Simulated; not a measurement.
# C3H9BO: an energy map over two coordinates, part 2 of 2

A grid of calculations on C3H9BO, SMILES BCCOC, to see where the energy is lowest and how it rises around there.

RHF/def2-SVP. Earlier steps stand in the parts before.

## (7) The map

225 points were computed. Energies in kJ/mol, from the relaxed molecule at the same level:

```csv
"change of the bonds O4–C3, O4–C5, all alike (Å) ↓, angle C3–O4–C5 (carried through 180) (°) →",97.4,109.2,121.0,132.8,144.6,156.4,168.2,180.0,191.8,203.6,215.4,227.2,239.0,250.8,262.6
0.236,160,146,157,183,218,256,286,301,295,271,236,203,189,230,432
0.208,135,119,129,155,190,228,259,274,268,243,209,176,164,214,437
0.180,112,93,102,128,164,202,232,247,241,217,183,151,141,200,446
0.153,93,71,79,105,141,178,209,224,218,193,159,128,122,190,459
0.125,75,50,57,82,118,156,186,201,195,171,137,107,105,185,479
0.097,61,32,38,63,99,136,167,181,175,151,117,89,91,183,505
0.069,51,19,22,47,82,120,150,164,158,134,101,75,82,188,539
0.042,47,9,11,35,70,108,138,152,146,122,90,65,78,199,580
0.014,47,5,4,27,63,100,130,143,137,114,82,60,80,217,632
−0.014,55,6,4,26,60,97,127,140,134,111,81,62,89,243,695
−0.042,70,15,10,30,65,101,130,143,137,115,86,70,106,280,770
−0.069,93,32,23,42,76,112,140,154,148,126,98,87,132,326,856
−0.097,128,58,46,64,96,132,160,173,167,146,120,113,169,386,961
−0.125,175,97,80,96,127,162,190,202,197,176,153,152,220,460,1085
−0.153,237,148,127,140,171,205,231,244,238,219,199,203,285,552,1231
```

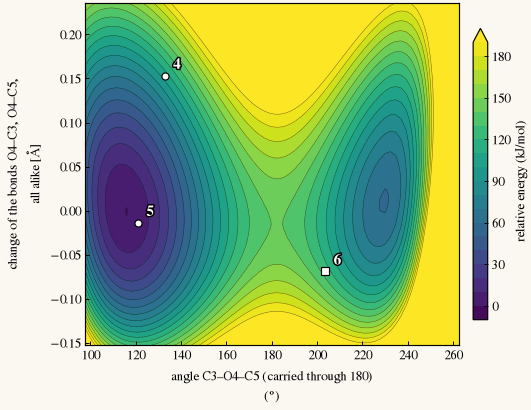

The map; numbers mark the steps of this session that print a point's run. In the figure: filled contours, one colour for all values above the top of the scale. Between grid points the surface is interpolated.

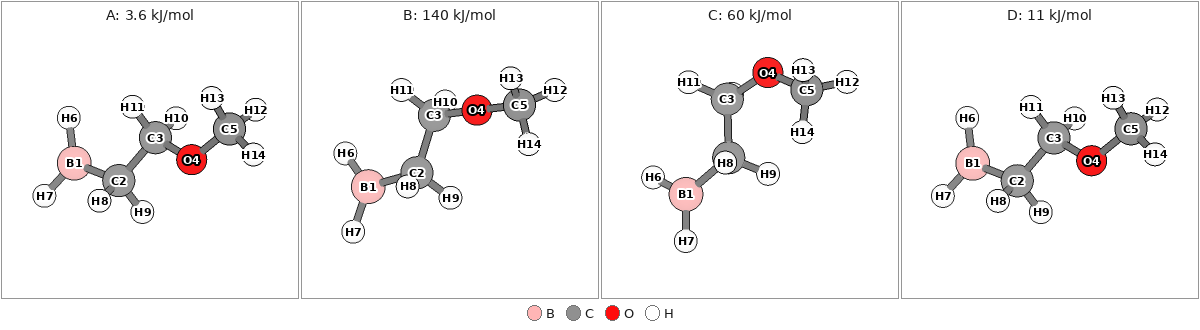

Structures on the grid, at one scale: A at (121.0°, −0.014 Å); B at (180.0°, −0.014 Å); C at (227.2°, 0.014 Å); D at (121.0°, 0.042 Å).

On the same grid, dipole moment (D):

```
change of the bonds O4–C3, O4–C5, all alike (Å) ↓, angle C3–O4–C5 (carried through 180) (°) →  97.4  109.2  121.0  132.8  144.6  156.4  168.2  180.0  191.8  203.6  215.4  227.2  239.0  250.8  262.6
                                                                                        0.236  2.15   1.90   1.65   1.38   1.07   0.72   0.40   0.47   0.87   1.28   1.65   1.97   2.27   2.63   3.17
                                                                                        0.208  2.07   1.82   1.59   1.33   1.04   0.72   0.44   0.48   0.84   1.23   1.59   1.90   2.20   2.56   3.12
                                                                                        0.180  1.98   1.75   1.52   1.28   1.02   0.72   0.47   0.49   0.82   1.18   1.52   1.83   2.13   2.50   3.06
                                                                                        0.153  1.89   1.67   1.45   1.23   0.99   0.72   0.49   0.51   0.79   1.14   1.46   1.76   2.06   2.43   3.01
                                                                                        0.125  1.80   1.58   1.38   1.18   0.96   0.72   0.52   0.52   0.77   1.08   1.40   1.69   1.99   2.36   2.96
                                                                                        0.097  1.70   1.50   1.31   1.12   0.92   0.71   0.54   0.53   0.74   1.03   1.33   1.61   1.91   2.30   2.90
                                                                                        0.069  1.61   1.41   1.23   1.06   0.89   0.70   0.55   0.54   0.71   0.98   1.26   1.54   1.83   2.23   2.83
                                                                                        0.042  1.51   1.32   1.15   1.00   0.85   0.69   0.56   0.54   0.69   0.92   1.19   1.46   1.76   2.16   2.77
                                                                                        0.014  1.41   1.22   1.07   0.93   0.80   0.68   0.57   0.55   0.66   0.87   1.12   1.38   1.68   2.09   2.69
                                                                                       −0.014  1.30   1.12   0.98   0.87   0.76   0.66   0.57   0.55   0.63   0.81   1.04   1.30   1.60   2.02   2.61
                                                                                       −0.042  1.19   1.02   0.89   0.80   0.71   0.64   0.57   0.55   0.60   0.76   0.97   1.22   1.52   1.95   2.51
                                                                                       −0.069  1.09   0.92   0.81   0.73   0.67   0.62   0.57   0.54   0.58   0.70   0.90   1.14   1.44   1.88   2.40
                                                                                       −0.097  0.98   0.82   0.72   0.66   0.62   0.59   0.56   0.53   0.55   0.65   0.83   1.06   1.36   1.81   2.27
                                                                                       −0.125  0.87   0.71   0.63   0.59   0.58   0.57   0.55   0.52   0.52   0.60   0.76   0.98   1.27   1.73   2.11
                                                                                       −0.153  0.76   0.61   0.55   0.53   0.54   0.55   0.54   0.51   0.50   0.55   0.69   0.89   1.19   1.65   1.93
```

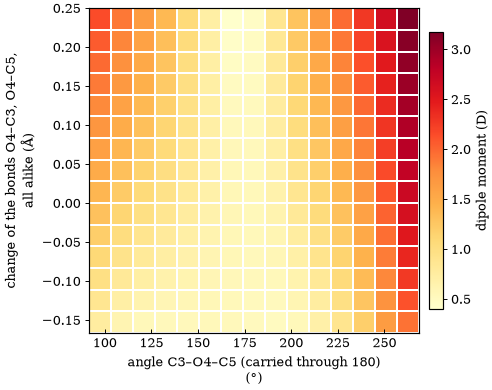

The dipole moment over the grid. In the figure: one coloured cell a grid point.

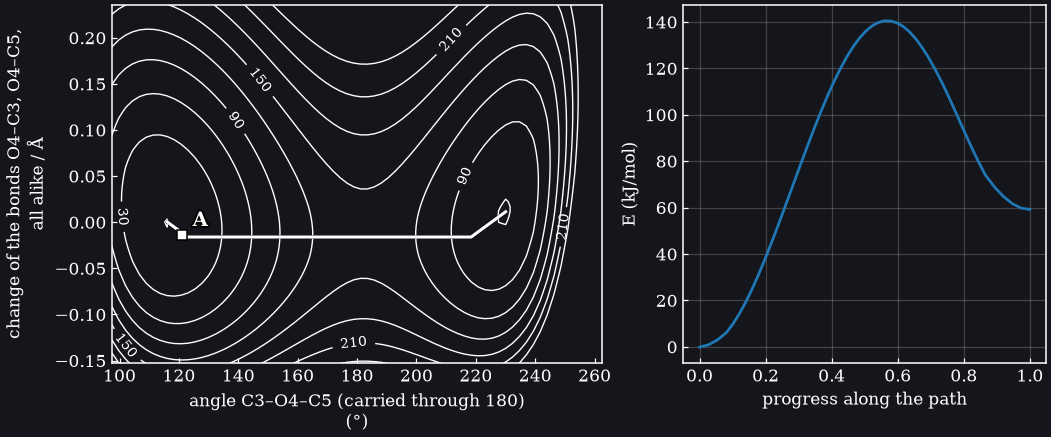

The easiest path on the interpolated surface, from A. Drawn: contour lines labelled in kJ/mol, a line along the lowest path, the energy along the path at the right.

## (8) Results

What follows sums up all 2 parts.

| quantity | value |
| --- | --- |
| lowest point | (121.0°, −0.014 Å), 3.6 kJ/mol |
| highest computed point | (262.6°, −0.153 Å), 1228 kJ/mol above the lowest |
| dipole moment (D) | 0.40 at (168.2°, 0.236 Å) to 3.17 at (262.6°, 0.236 Å); 0.98 at the lowest point |
| time for the whole task | 17 min on 1 thread, shared host |

**Reading.** The lowest computed point is at (121.0°, −0.014 Å), 3.6 kJ/mol from the relaxed molecule at the same level. The grid is coarse, so the lowest point of the scanned range may lie between grid points; coordinates that were held can hide deeper minima. There is a further well near (227.2°, 0.014 Å) (57 kJ/mol above the lowest at that grid point). The highest computed point, (262.6°, −0.153 Å), lies 1228 kJ/mol above the lowest. On the interpolated surface the easiest way out of the lowest well to the well at (227.2°, 0.014 Å) passes a barrier of about 140 kJ/mol. Round the minimum the valley is somewhat tilted: raising the first coordinate shifts the best value of the second coordinate downwards (coupling k₁₂/√(k₁₁k₂₂) about 0.2).
